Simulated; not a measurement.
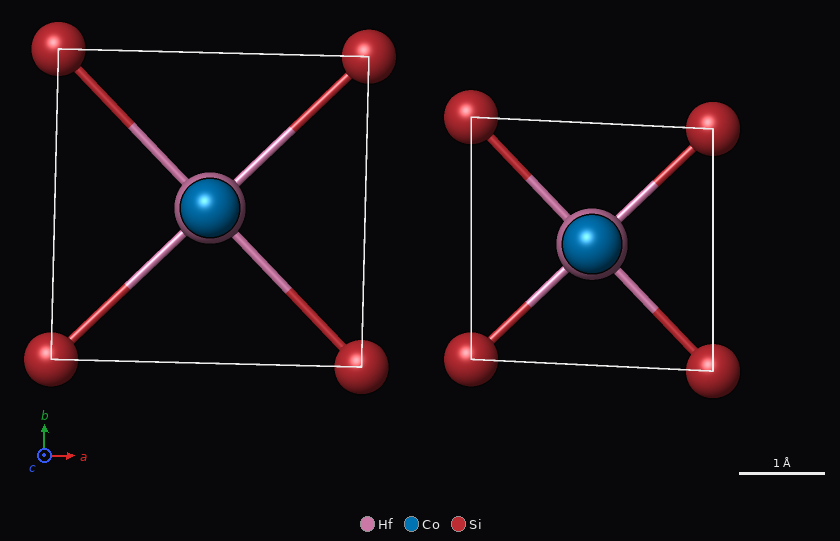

Two geometries of a crystal of HfCoSi (a generated structure, set up in Cmmm) (coarse preliminary run), drawn at one scale. One is the start of a relaxation, the other its converged end. Style: ball-and-stick. Shown: the cell of the calculation, along the c axis.

Theory: DFT PBE, scalar-relativistic, plane waves, PAW. Settings: plane-wave cutoff 420 eV; k-point mesh 6 × 6 × 4; occupations gaussian; smearing width 0.1 eV; collinear spin; cell and atoms relaxed; force threshold 0.04 eV/Å; at most 70 steps.

**Which geometry has the lower energy?**

The left one is the relaxed one. No atom moves by more than 0.005 Å relative to the cell. The drawn cell changes as follows: a = b 2.867 → 3.675 Å (+28.2 %), c 5.917 → 4.915 Å (−16.9 %), γ 92.8° → 90.1°; the volume changes by +36.7 %. Some distances before and after: Si–Si 2.867 → 3.675 Å, Co–Co 2.867 → 3.675 Å, Hf–Hf 2.867 → 3.675 Å, Hf–Si 1.977 → 2.597 Å. The space group (tolerance 0.01 Å) goes from Cmmm (No. 65) to P4/mmm (No. 123). Over 10 accepted moves (12 points after the start) the energy falls by 9.442 eV per cell of the calculation. All forces vanish by symmetry, so only the cell relaxes. Pressure: 87.90 GPa at the start and 0.02 GPa at the end. The SCF was repeated twice at an unchanged geometry on a basis and grid sized afresh for the cell, which shifted the energy by 0.408 eV per cell of the calculation at most.

The PBE cell relaxation behind this (3 atoms in its input) needed 2.2 min on one thread of Intel Xeon at 2.7 GHz, with a peak memory of 0.48 GiB. Launch command: `dft run input.yaml --threads 1 --pin off --max-ram 2560MiB --backend cpu --events-out ev --progress --plain --runs-dir out`. The host was shared, so the time is rough. The program was a development build.
